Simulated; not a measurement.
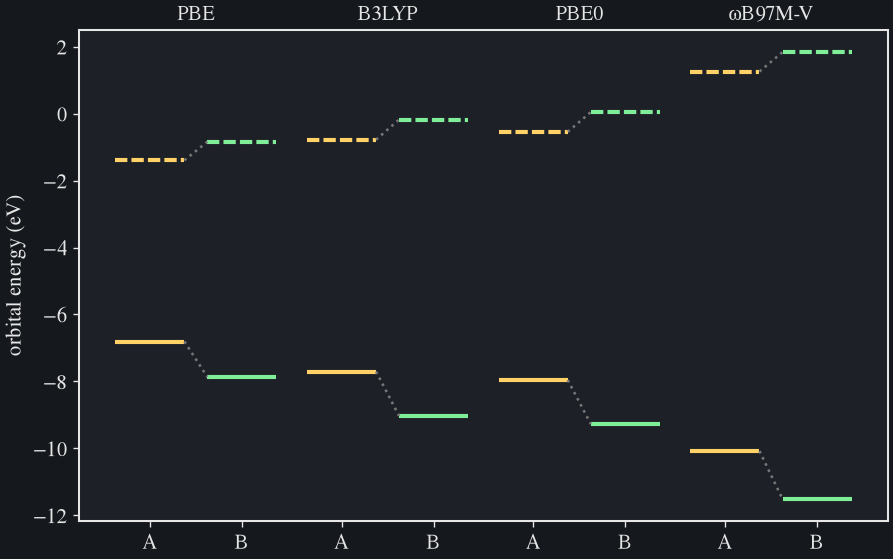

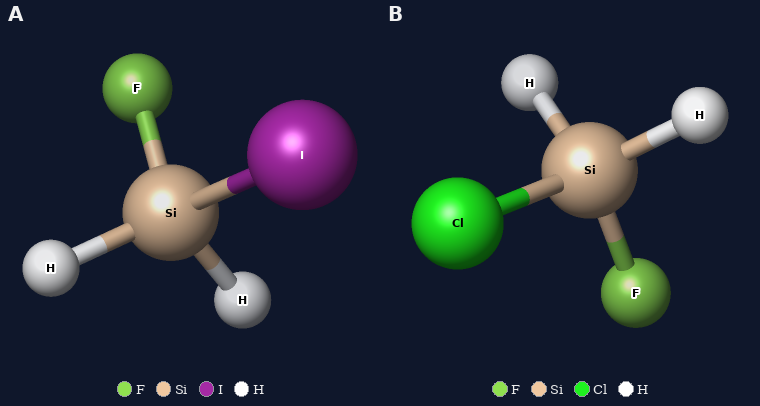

One change: A, SiH₂IF (SMILES F[SiH2]I), becomes B, SiH₂ClF (SMILES F[SiH2]Cl). I on Si is replaced by Cl. HOMO (solid) and LUMO (dashed) computed in def2-TZVPP at PBE0-D4/def2-TZVP geometries, both minima by their frequencies, gas phase. Empty levels above zero depend strongly on the basis.

What does the change do to HOMO and LUMO?

Answer. PBE: the HOMO falls by 1.06 eV, the LUMO rises by 0.56 eV, and the separation goes from 5.41 to 7.03 eV. B3LYP: the HOMO falls by 1.33 eV, the LUMO rises by 0.60 eV, and the separation goes from 6.93 to 8.85 eV. PBE0: the HOMO falls by 1.31 eV, the LUMO rises by 0.59 eV, and the separation goes from 7.41 to 9.32 eV. ωB97M-V: the HOMO falls by 1.43 eV, the LUMO rises by 0.58 eV, and the separation goes from 11.34 to 13.35 eV.

Do the functionals agree on the effect?

Answer. They agree on the direction for both levels; the HOMO shift lies between −1.43 and −1.06 eV and the LUMO shift between 0.56 and 0.60 eV, while the separations themselves differ by up to 6.3 eV between functionals.

Known limits of this run: core potentials past krypton; spin-orbit coupling is left out, and with I it can shift these values.
